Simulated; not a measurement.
CH4O2S2W

```yaml
atoms:
  - { symbol: C, position_ang: [0.7272, -1.6568, 0.6252] }
  - { symbol: O, position_ang: [0.4463, -0.5559, -0.2044] }
  - { symbol: W, position_ang: [-0.3971, 1.0798, -0.1896] }
  - { symbol: O, position_ang: [-1.4049, 1.2917, -1.7563] }
  - { symbol: S, position_ang: [1.0616, 2.6233, -0.0258] }
  - { symbol: S, position_ang: [-1.6865, 1.1382, 1.5022] }
  - { symbol: H, position_ang: [1.7099, -1.5229, 1.0831] }
  - { symbol: H, position_ang: [0.7336, -2.5594, 0.0114] }
  - { symbol: H, position_ang: [-0.0324, -1.7446, 1.4063] }
  - { symbol: H, position_ang: [-1.1576, 1.9067, -2.4520] }
```

Geometry: PBE0-D4/def2-TZVP; core potentials replace the inner electrons of W.

All numbers below come from RKS PBE0-D4/def2-TZVPP.

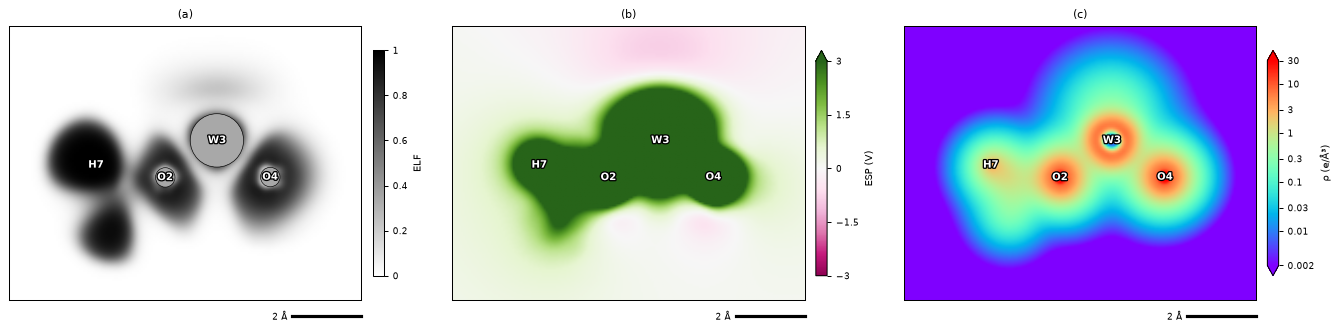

Figure 1. (a) electron localisation function; (b) electrostatic potential; (c) electron density on the plane of atoms O2, W3 and O4. Grey discs cover the atomic cores in the ELF map.

> Describe what can be read from this map.

Atoms in the plane: O, W and H.
W–O (1.84 Å): ρ at the midpoint is about 1.2 e/Å³; the ELF peaks at about 0.80 in the valence shell of O, 0.5 Å from its nucleus, and drops to about 0.30 between the two atoms.
In this plane, outside the dense part of the molecule, the potential is most negative (−0.8 V) near S5, which lies off the plane.

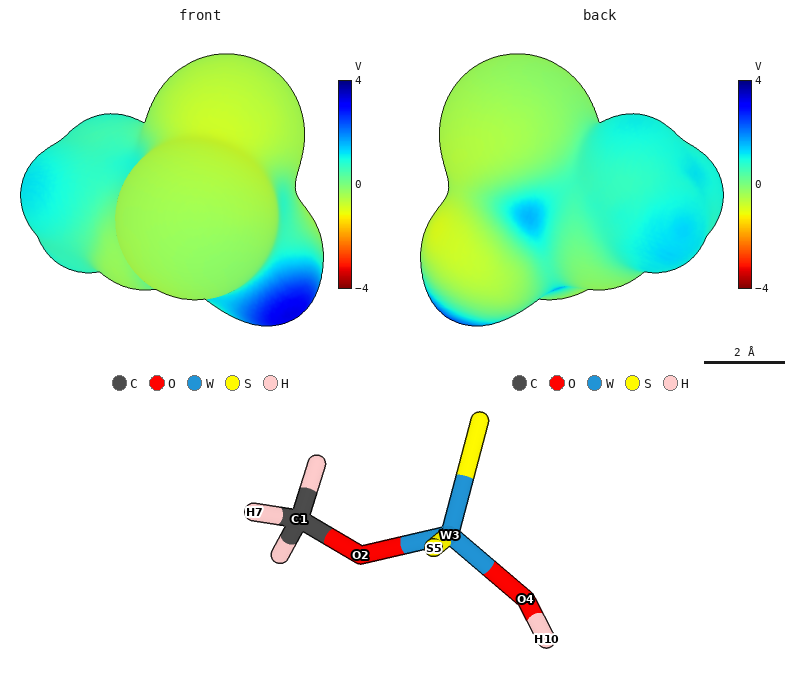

Figure 2. The molecular electrostatic potential painted on the density surface at 0.002 e/bohr³, seen from the front and from behind; red is negative and blue positive. The bare structure is drawn below in the same view.

> Which sites attract a positive test charge, and which a negative one?

A positive charge is drawn to the negative regions and a negative charge to the positive ones. The most negative region (about −0.9 V, or −21 kcal/mol for a unit charge) lies over W3 and O4, the most positive (about +3.0 V, or +69 kcal/mol for a unit charge) over H10.

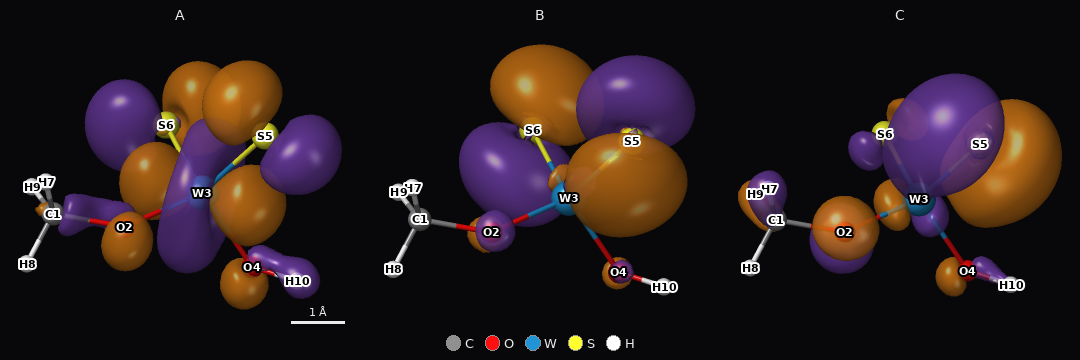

Figure 3. Three frontier orbitals at ±0.1 Å⁻³ᐟ² (orange and purple are the two phases), in no order.

> Order the three orbitals by energy and name them.

C is the HOMO−1 (−7.95 eV). It lies mainly on S5 (about 65 %), W3 (about 15 %) and O2 (about 10 %). B is the HOMO (−7.04 eV). It lies mainly on S6 (about 45 %), S5 (about 45 %) and W3 (about 10 %); largely a combination of lone pairs on S6 and S5. A is the LUMO (−2.35 eV). Its weight (Hirshfeld) is mainly on W3 (about 50 %), S6 (about 20 %) and S5 (about 15 %).

> What is the HOMO–LUMO gap?

4.69 eV between the orbital energies.

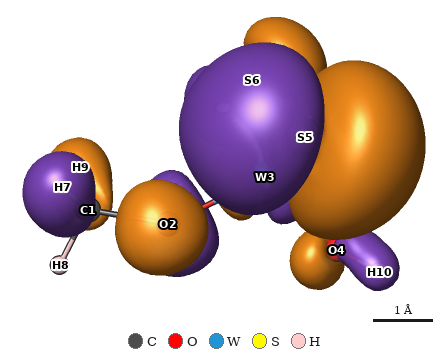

Figure 4. The HOMO−1 at ±0.06 Å⁻³ᐟ² (orange and purple are the two phases), seen across its widest extent.

> What is the character of this orbital?

By Hirshfeld shares it lies mainly on S5 (about 65 %), W3 (about 15 %) and O2 (about 10 %). Its energy is −7.95 eV.

The PBE0-D4/def2-TZVPP single point behind this (10 atoms in its input) took 10 s of wall time on 4 threads of Arm Neoverse N1. Command: `dft run in.yaml --threads 4 --pin off --events-out ev --progress --plain --max-ram 11315MiB`. The host was shared with other jobs. The program was a development build.
